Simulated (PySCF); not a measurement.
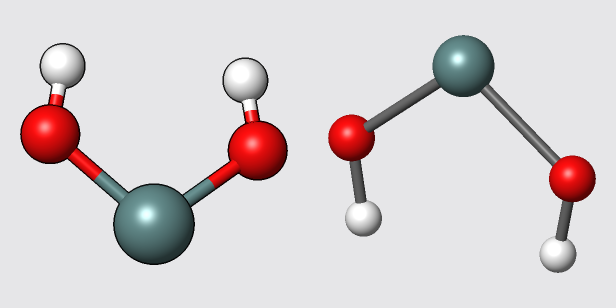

Both panels show the same species. Colours: germanium teal, oxygen red, hydrogen white.

The computed structure is the end point of a PBE0/def2-TZVP optimisation.

Question: Give the formula.

Answer: GeH2O2, 5 atoms: 1 germanium, 2 hydrogen and 2 oxygen.

Question: How many atoms are distinct by symmetry?

Answer: 3: 1 Ge, 2 O, 2 H.

Question: What is the point group of this geometry?

Answer: C2v.

The parts below concern this one geometry. Atoms keep their numbers from picture to picture.

### Charges

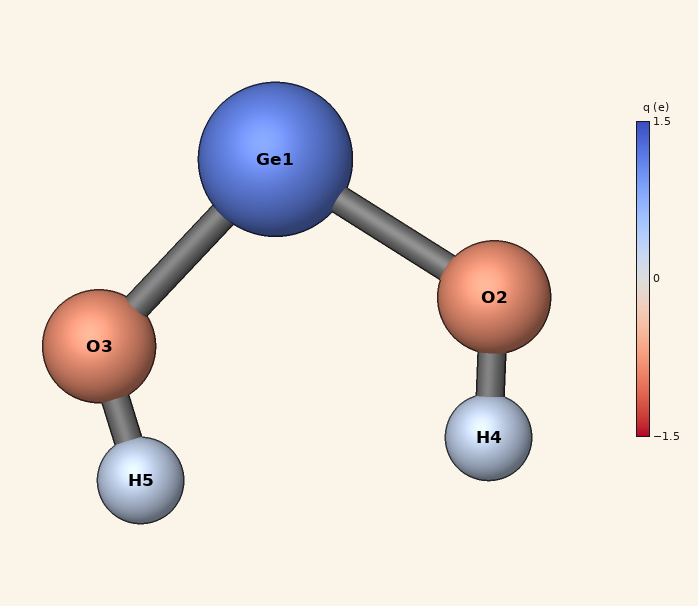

Atoms are coloured by their atomic polar tensor charges. Level of theory: RKS-based PBE0, Ge def2-TZVP, O def2-TZVP, H def2-TZVP; non-relativistic; density fitting (PySCF 2.14.0).

List the atomic polar tensor charges.

```csv
atom,value (e)
Ge1,1.10
O2,−0.79
O3,−0.79
H4,0.24
H5,0.24
```

### Dipole moment

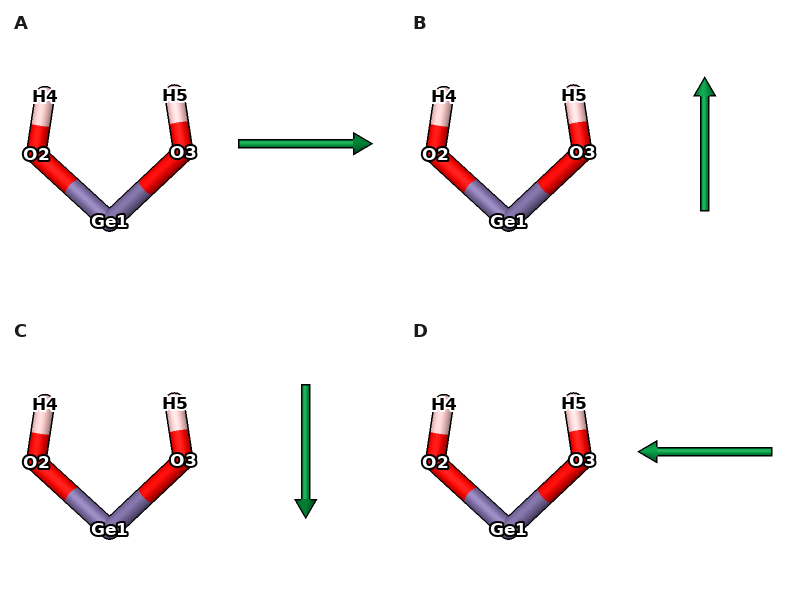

The same molecule four times, each with an arrow. Method: RKS-based PBE0, Ge def2-TZVP, O def2-TZVP, H def2-TZVP; non-relativistic; density fitting (PySCF 2.14.0).

Question: Which arrow points along the dipole moment, from the negative to the positive end?

Answer: B. The dipole moment is 1.61 D; it points from the side of Ge1 to the side of H4, H5 (the outermost atoms at the two ends).

### Bond orders

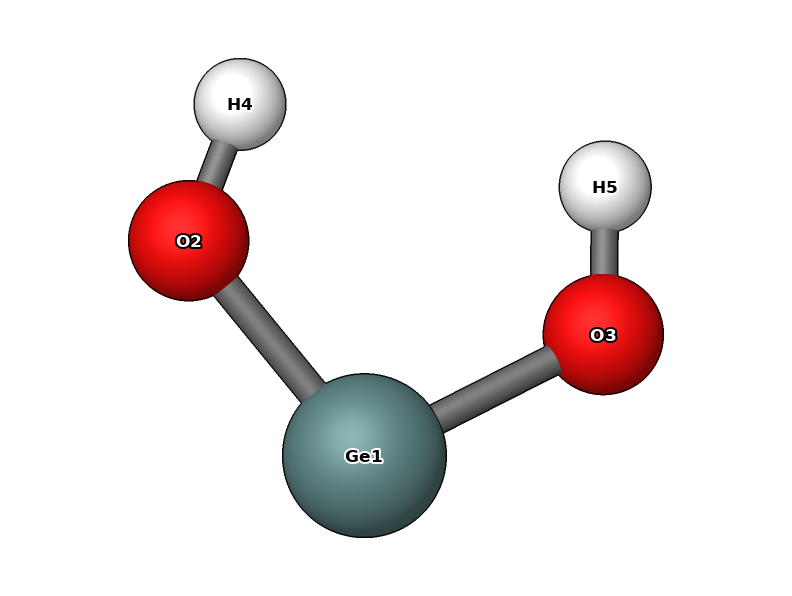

The thickness of each stick grows with its Mayer bond order. Level of theory: PBE0/def2-TZVP (PySCF 2.14.0).

List the Mayer bond orders of Ge1–O2, O2–H4 (one bond of each equivalent set).

| bond | Mayer order | length (Å) |
| --- | --- | --- |
| Ge1–O2 | 1.06 | 1.790 |
| O2–H4 | 0.89 | 0.961 |

### Thermal motion

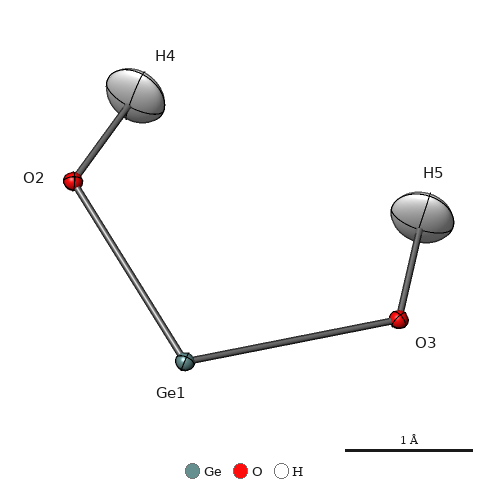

Displacement ellipsoids at the 50 % level, from the internal vibrations of the free molecule (harmonic, no overall translation or rotation; no half-axis is drawn under 0.075 Å). Vibrations computed with RKS-based PBE0, Ge def2-TZVP, O def2-TZVP, H def2-TZVP; non-relativistic; density fitting (PySCF 2.14.0). Temperature: 200 K.

Give the displacement parameters, one line for each set of equivalent atoms.

```csv
atom,U_eq (Å²),rms amplitudes (Å)
Ge1,0.00010,"0.003, 0.009, 0.015"
"O2, O3",0.0012,"0.018, 0.034, 0.046"
"H4, H5",0.0269,"0.073, 0.163, 0.221"
```

Timing: the PySCF run behind this (5 atoms in its input) needed 34 s of wall time on 4 threads of Arm Neoverse V1. The host was shared with other jobs, which can slow a run.
